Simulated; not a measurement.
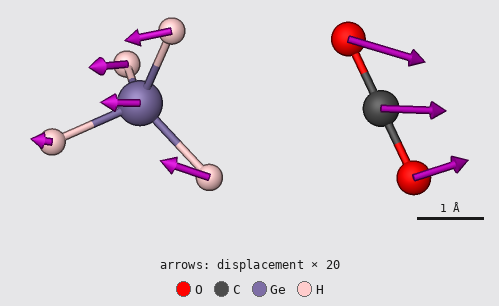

A relaxation of CH₄GeO₂. The starting structure is drawn; purple arrows show the displacements, 20 times their true length. The two geometries are superimposed by the best rigid fit.

Style: ball-and-stick. Shown at a tilt.

These are results of an electronic-structure code, RKS PBE0-D4/def2-TZVP, not measurements. Settings: force threshold 0.005 eV/Å; at most 200 steps.

Q: What did the optimiser do to the structure, and how much energy did it gain?

A: The energy falls by 4.07 kJ/mol in 3 geometry steps. The largest force component goes from 1.6 to 0.0044 eV/Å. The atom that moves furthest after the best rigid fit is an O atom (0.063 Å). By element the largest moves are O 0.063 Å, C 0.052 Å, H 0.041 Å, Ge 0.032 Å. Some distances before and after: C–O 1.175 → 1.157 Å, Ge–H 1.549 → 1.534 Å. Cost: 8.5 s on 4 threads of Arm Neoverse V2 (shared host).

Limits of the set-up: the start holds two separate molecules, 3.0 Å apart at their closest, whose relative position is a soft coordinate.
